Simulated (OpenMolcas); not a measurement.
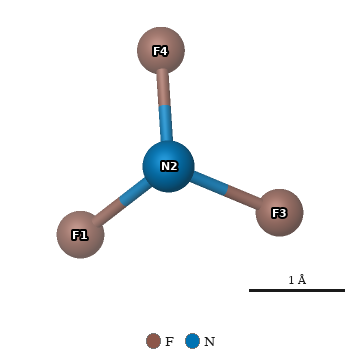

Fig. 1: The starting structure (ball-and-stick view, seen on its broad side; atoms are numbered from 1 in the order of the input). Bond lengths as drawn: F–N 1.36 Å.

## Geometry relaxation of NF3 (part 1 of 4)

The run: geometry relaxation of NF3. Method and program: CASSCF/ANO-L-VDZP (OpenMolcas 26.06).

The geometry comes from this level: PBE0-D4/def2-TZVP.

Input file
```
&GATEWAY
 Coord=geom.xyz
 Basis=ANO-L-VDZP
 Group=NoSym
 RICD
>>> COPY $CurrDir/step2.RasOrb $Project.RasOrb
>>> EXPORT MOLCAS_MAXITER=40
>>> Do While

&SEWARD

&RASSCF
 FileOrb=$Project.RasOrb
 Spin=1
 Nactel=10 0 0
 Inactive=12
 Ras2=10
 OrbListing=Nothing

&SLAPAF
>>> EndDo
```

File geom.xyz
```
4

F      0.614010     0.000340     1.066930
N      0.353420    -0.074150    -0.266250
F     -0.636280    -1.006490    -0.312240
F     -0.331150     1.080310    -0.488440
```

Machine: 1 thread of AMD EPYC (Zen 3), 192 GiB of memory available, shared host.

Run as:
```bash
export MOLCAS_MEM=1860
pymolcas step5.inp > step5.log
```

Output
```
--- Start Module: gateway ---

                                              &GATEWAY

                       available to each process: 1.9 GB of memory, 1 thread

++    Symmetry information:
      ---------------------

                    Character Table for C1

                             E
                    a        1  x, y, xy, Rz, z, xz, Ry, yz, Rx, I
--

++    Basis set information:
      ----------------------

      Basis set label: F.ANO-L...3S2P1D.

      Electronic valence basis set:
      ------------------
      Associated Effective Charge   9.000000 au
      Associated Actual Charge      9.000000 au
      Nuclear Model: Point charge

      Shell  nPrim  nBasis  Cartesian Spherical Contaminant
         s      14       3        X
         p       9       2        X
         d       4       1                 X

      Basis set label: N.ANO-L...3S2P1D.

      Electronic valence basis set:
      ------------------
      Associated Effective Charge   7.000000 au
      Associated Actual Charge      7.000000 au
      Nuclear Model: Point charge

      Shell  nPrim  nBasis  Cartesian Spherical Contaminant
         s      14       3        X
         p       9       2        X
         d       4       1                 X

      Basis set label: F.ANO-L...3S2P1D.

      Electronic valence basis set:
      ------------------
      Associated Effective Charge   9.000000 au
      Associated Actual Charge      9.000000 au
      Nuclear Model: Point charge

      Shell  nPrim  nBasis  Cartesian Spherical Contaminant
         s      14       3        X
         p       9       2        X
         d       4       1                 X
--

++    Molecular structure info:
      -------------------------

                    ************************************************
                    **** Cartesian Coordinates / bohr, angstrom ****
                    ************************************************

     Center  Label                x              y              z                     x              y              z
        1      F1               1.160311       0.000643       2.016205              0.614010       0.000340       1.066930
        2      N2               0.667867      -0.140123      -0.503140              0.353420      -0.074150      -0.266250
        3      F3              -1.202395      -1.901990      -0.590048             -0.636280      -1.006490      -0.312240
        4      F4              -0.625783       2.041490      -0.923018             -0.331150       1.080310      -0.488440

                    ***************************************
                    *    InterNuclear Distances / bohr    *
                    ***************************************

               1 F1            2 N2            3 F3            4 F4
    1 F1       0.000000
    2 N2       2.570878        0.000000
    3 F3       3.999368        2.570916        0.000000
    4 F4       3.999278        2.570849        3.999299        0.000000

                    *******************************************
                    *    InterNuclear Distances / angstrom    *
                    *******************************************

               1 F1            2 N2            3 F3            4 F4
    1 F1       0.000000
    2 N2       1.360450        0.000000
    3 F3       2.116375        1.360470        0.000000
    4 F4       2.116327        1.360435        2.116338        0.000000

                    **************************************
                    *    Valence Bond Angles / degree    *
                    **************************************
                          Atom centers                 Phi
                      1 F1       2 N2       3 F3       102.12
                      1 F1       2 N2       4 F4       102.12
                      3 F3       2 N2       4 F4       102.12
--

            Nuclear Potential Energy            134.27605955 au

--- Stop Module: gateway /rc=_RC_ALL_IS_WELL_ ---

>>> COPY step2.RasOrb step5.RasOrb

>>> EXPORT MOLCAS_MAXITER = 40

--- Start Module: seward ---

                                              &SEWARD

                       available to each process: 1.9 GB of memory, 1 thread

               SEWARD will generate:
                  Multipole Moment integrals up to order  2
                  Kinetic Energy integrals
                  Nuclear Attraction integrals (point charge)
                  One-Electron Hamiltonian integrals
                  Velocity integrals
                  Orbital angular momentum around ( -0.0470   0.0099   0.0354 )
                  Velocity quadrupole around ( -0.0470   0.0099   0.0354 )
                  RI decomposed two-electron repulsion integrals stored Cholesky style
                   - acCD auxiliary basis
                   - CD Threshold:   1.00E-04

                   Integrals are discarded if absolute value <: 1.00E-14
                   Integral cutoff threshold is set to       <: 1.00E-16

            Nuclear Potential Energy            134.27605955 au

      Basis set specifications :
      Symmetry species         a
      Basis functions           56

--- Stop Module: seward /rc=_RC_ALL_IS_WELL_ ---
--- Module seward spent 1 second ---

--- Start Module: rasscf ---

                                              &RASSCF

                       available to each process: 1.9 GB of memory, 1 thread

      Header of the ONEINT file:
      --------------------------

      OrdInt status: non-squared

      Cartesian coordinates in angstrom:
      -----------------------------------------------------
      No.  Label        X            Y            Z
      -----------------------------------------------------
       1   F1         0.61401000   0.00034000   1.06693000
       2   N2         0.35342000  -0.07415000  -0.26625000
       3   F3        -0.63628000  -1.00649000  -0.31224000
       4   F4        -0.33115000   1.08031000  -0.48844000
      -----------------------------------------------------
      Nuclear repulsion energy =  134.27605955

++    Wave function specifications:
      -----------------------------

      Number of closed shell electrons          24
      Number of electrons in active shells      10
      Max number of holes in RAS1 space          0
      Max nr of electrons in RAS3 space          0
      Number of inactive orbitals               12
      Number of active orbitals                 10
      Number of secondary orbitals              34
      Spin quantum number                      0.0
      State symmetry                             1
--

++    Orbital specifications:
      -----------------------

      Symmetry species                           1
                                                 a
      Frozen orbitals                            0
      Inactive orbitals                         12
      Active orbitals                           10
      RAS1 orbitals                              0
      RAS2 orbitals                             10
      RAS3 orbitals                              0
      Secondary orbitals                        34
      Deleted orbitals                           0
      Number of basis functions                 56
--

++    CI expansion specifications:
      ----------------------------

      Number of CSFs                         19404
      Number of spin combinations            31878
      Number of determinants                 63504
      Number of root(s) required                 1
      Root chosen for geometry opt.              1
      CI root used                               1

      highest root included in the CI            1
      max. size of the explicit Hamiltonian    200
--

++    Optimization specifications:
      ----------------------------

      RASSCF algorithm: LK RI/DF
      Maximum number of macro iterations       200
      Maximum number of SX iterations          100
      Threshold for RASSCF energy            1.000E-08
      Threshold for max MO rotation          1.000E-01
      Threshold for max BLB element          1.000E-04
      Level shift parameter                  5.000E-01
      Make Quasi-Newton update
--

      The MO-coefficients are taken from the file:
      step5.RasOrb
      Title: RASSCF average (pseudo-natural) orbitals

      Total molecular charge    0.00

      ************************************************************************************************************************
      *                                            Wave function control section                                             *
      ************************************************************************************************************************

                                         RASSCF iterations: Energy and convergence statistics
                                         ----------------------------------------------------

          iter iter root      energy       change     param      element    value   shift minimum  type update hh:mm:ss
 Nr of preliminary CI iterations:   5
        1   1    5    1  -352.84168403    0.00E+00  -1.14E-04   14  38 1 -8.18E-05   0.00   0.00    SX    NO    0:00:00
        2   1    5    1  -352.84168406   -2.23E-08*  4.47E-05   10  30 1 -2.14E-05   0.00   0.00    SX    NO    0:00:00
        3   1    4    1  -352.84168406   -2.33E-09   1.92E-05   10  30 1  1.02E-05   0.00   0.00    SX    NO    0:00:00
        4   6    5    1  -352.84168611   -2.06E-06*  9.48E-05   14  38 1  6.37E-05   0.00   0.00    SX    NO    0:00:00
        5   1    5    1  -352.84168613   -1.37E-08* -5.44E-05   10  30 1 -3.39E-05   0.00   1.13    QN   YES    0:00:00
        6   3    5    1  -352.84168613   -4.82E-09   2.98E-05   10  30 1  1.46E-05   0.00   0.92    QN   YES    0:00:00
      Convergence after  6 iterations
        7   1    5    1  -352.84168613   -4.72E-10   2.98E-05   10  30 1 -1.09E-05   0.00   0.92    QN   YES    0:00:00

      ************************************************************************************************************************
                                                      Wave function printout:
                       occupation of active orbitals, and spin coupling of open shells (u,d: Spin up or down)
      ************************************************************************************************************************

      Note: transformation to natural orbitals
      has been made, which may change the order of the CSFs.

      printout of CI-coefficients larger than  0.05 for root  1
      energy=    -352.841686
      conf/sym  1111111111     Coeff  Weight
             1  2222200000   0.95872 0.91915
            32  2222000200  -0.07577 0.00574
            60  22u2du0d00   0.09550 0.00912
            76  2u22d0ud00  -0.08749 0.00766
           162  2202220000  -0.07039 0.00496
           209  2022202000  -0.08023 0.00644
           211  202220ud00   0.05374 0.00289

      Natural orbitals and occupation numbers for root  1
      sym 1:   1.985450   1.953463   1.953311   1.982570   1.958144   0.041780   0.044306   0.056781   0.010148   0.014046

      ************************************************************************************************************************
      *                                                    Final results                                                     *
      ************************************************************************************************************************

++    Final optimization conditions:
      ------------------------------

      Average CI energy                            -352.84168613
      RASSCF energy for state  1                   -352.84168613
      Super-CI energy                                -0.00000000
      RASSCF energy change                            0.00000000
      Max change in MO coefficients               5.214E-05
      Max non-diagonal density matrix element     2.976E-05
      Maximum BLB matrix element                 -1.086E-05
      (orbital pair  10,  30 in symmetry   1)
      Norm of electronic gradient            2.524E-05
--

      Final state energy(ies):
      ------------------------

::    RASSCF root number  1 Total energy:   -352.84168613
      Von Neumann Entropy (Root   1) =  0.59246

      Mulliken population analysis for root number:  1
      -----------------------------------------------

++    Molecular charges:
      ------------------

      Mulliken charges per centre
      ---------------------------

                F1      N2      F3      F4
      Total    9.1293  6.6142  9.1282  9.1282

      N-E     -0.1293  0.3858 -0.1282 -0.1282

      Total electronic charge=   34.000000

      Total            charge=   -0.000000
--

      Expectation values of various properties for root number:  1
      -----------------------------------------------------------

++    Molecular properties:
      ---------------------

      Charge (e):
                      =   -0.0000
      Dipole Moment (debye):
      Origin of the operator (angstrom)=   -0.0249    0.0052    0.0187
                   X=  2.1488E-01               Y= -4.5226E-02               Z= -1.6486E-01           Total=  2.7458E-01
      Quadrupole Moment (debye*angstrom):
      Origin of the operator (angstrom)=   -0.0249    0.0052    0.0187
                  XX= -2.0698E+01              XY= -4.3877E-02              XZ= -1.7919E-01              YY= -2.0885E+01
                  YZ=  3.1422E-02              ZZ= -2.0832E+01
      In traceless form (debye*angstrom)
                  XX=  1.6065E-01              XY= -6.5816E-02              XZ= -2.6878E-01              YY= -1.2035E-01
                  YZ=  4.7133E-02              ZZ= -4.0297E-02
--

      LoProp population analysis for root number:  1
      -----------------------------------------------

++    LoProp analysis:
      ----------------

++    Static properties:
      ------------------

      LoProp Charges per center

                   F1       N2       F3       F4
      Nuclear      9.0000   7.0000   9.0000   9.0000
      Electronic  -9.1835  -6.4572  -9.1797  -9.1797

      Total       -0.1835   0.5428  -0.1797  -0.1797
--

      Natural Bond Order analysis for root number:  1

++    Natural Bond Order analysis
      ---------------------------
      Based on LoProp computed density
      -------------------------------------------------------------------------------------
      Atom A       Atom B       Bond Order
      -------------------------------------------------------------------------------------
      NBO located      0.999 non-bonded electrons on atom F1
      NBO located      0.994 non-bonded electrons on atom F1
      NBO located      0.977 non-bonded electrons on atom F1
      NBO located      0.998 non-bonded electrons on atom N2
      NBO located      0.999 non-bonded electrons on atom F3
      NBO located      0.968 non-bonded electrons on atom F3
      NBO located      0.999 non-bonded electrons on atom F4
      NBO located      0.987 non-bonded electrons on atom F4
      The remaining    9.186 electrons are to be considered as diffuse
--

--

      Average orbitals are written to the RASORB file
      Natural orbitals for root   1 are written to the RASORB.1 file
      Spin density orbitals for root   1 are written to the SPDORB.1 file

--- Stop Module: rasscf /rc=_RC_ALL_IS_WELL_ ---
--- Module rasscf spent 2 seconds ---

--- Start Module: slapaf ---

                                              &SLAPAF

                       available to each process: 1.9 GB of memory, 1 thread

--- Stop Module: slapaf /rc=_RC_INVOKED_OTHER_MODULE_ ---

--- Start Module: alaska ---

                                              &ALASKA

                       available to each process: 1.9 GB of memory, 1 thread

                     Threshold for contributions to the gradient: 1.000E-07

                    ********************************************
                    * Symmetry Adapted Cartesian Displacements *
                    ********************************************

           Irreducible representation : a
           Basis function(s) of irrep: x, y, xy, Rz, z, xz, Ry, yz, Rx, I

 Basis Label        Type   Center Phase
   1   F1           x         1     1
   2   F1           y         1     1
   3   F1           z         1     1
   4   N2           x         2     1
   5   N2           y         2     1
   6   N2           z         2     1
   7   F3           x         3     1
   8   F3           y         3     1
   9   F3           z         3     1
  10   F4           x         4     1
  11   F4           y         4     1
  12   F4           z         4     1

                     No automatic utilization of translational and rotational invariance of the energy is employed.

 RI-ERI gradients!

 **************************************************
 *              Molecular gradients               *
 **************************************************

  Irreducible representation: a
```

Run time: the OpenMolcas run behind this (4 atoms in its input) needed 63 s (wall time) on one thread of AMD EPYC 7R43 (Zen 3). The machine was shared with other jobs.
